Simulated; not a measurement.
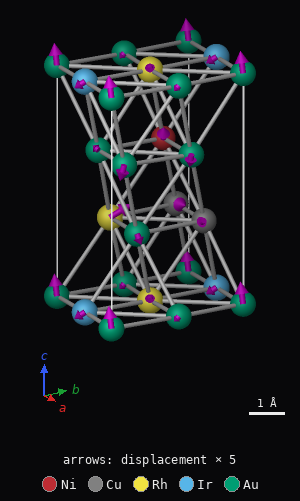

A relaxation of a crystal of Cu2NiIrRh2Au6 (a generated structure, set up in P1) (coarse preliminary run). The starting structure is drawn; purple arrows show the displacements (the part carried along by the change of the cell is left out), 5 times their true length.

A ball-and-stick model of the cell of the calculation, seen slightly off an axis.

Case: elements placed on the fcc lattice at random.

Level of theory: DFT PBE, scalar-relativistic, plane waves, PAW. (plane-wave cutoff 420 eV; k-point mesh 3 × 3 × 2; occupations gaussian; smearing width 0.1 eV; mesh shifted by (0, 0, 0.5); collinear spin; cell and atoms relaxed; force threshold 0.04 eV/Å; at most 50 steps)

Q: What happened in the run?

A: The largest move relative to the cell is that of a Rh atom, 0.15 Å roughly along [2 2 1]. By element the largest moves are Rh 0.15 Å, Au 0.13 Å, Cu 0.12 Å, Ni 0.10 Å, Ir 0.07 Å. The volume changes by +0.3 %, with a 5.591 → 5.627 Å (+0.6 %), b 5.591 → 5.570 Å (−0.4 %), c 6.848 → 6.856 Å (+0.1 %), α 90.0° → 90.1°, β 90.0° → 90.5°. Some distances before and after: Cu–Cu 2.789 → 2.980 Å, Au–Au 2.791 → 2.981 Å, Cu–Rh 2.773 → 2.950 Å, Cu–Rh 2.818 → 2.649 Å. The space group stays P1 (No. 1). The energy falls by 24.0 meV per atom in 4 accepted moves (5 points after the start). Largest force component: 0.7 eV/Å at the start, 0.01 eV/Å at the end. Pressure: 0.91 GPa at the start and −0.01 GPa at the end. The SCF was repeated once at an unchanged geometry on a basis and grid sized afresh for the cell, which shifted the energy by less than 0.05 meV per atom at most.

Limits of the set-up: the k-point mesh may be coarse for a cell with partly filled bands.

The PBE cell relaxation behind this (12 atoms in its input) took 3.6 min on 4 threads of Arm Neoverse V1, with a peak memory of 1 GiB. Command: `dft run input.yaml --threads 4 --pin off --max-ram 9216MiB --backend cpu --events-out ev --progress --plain --runs-dir out`. The host was shared, and the program was a development build.
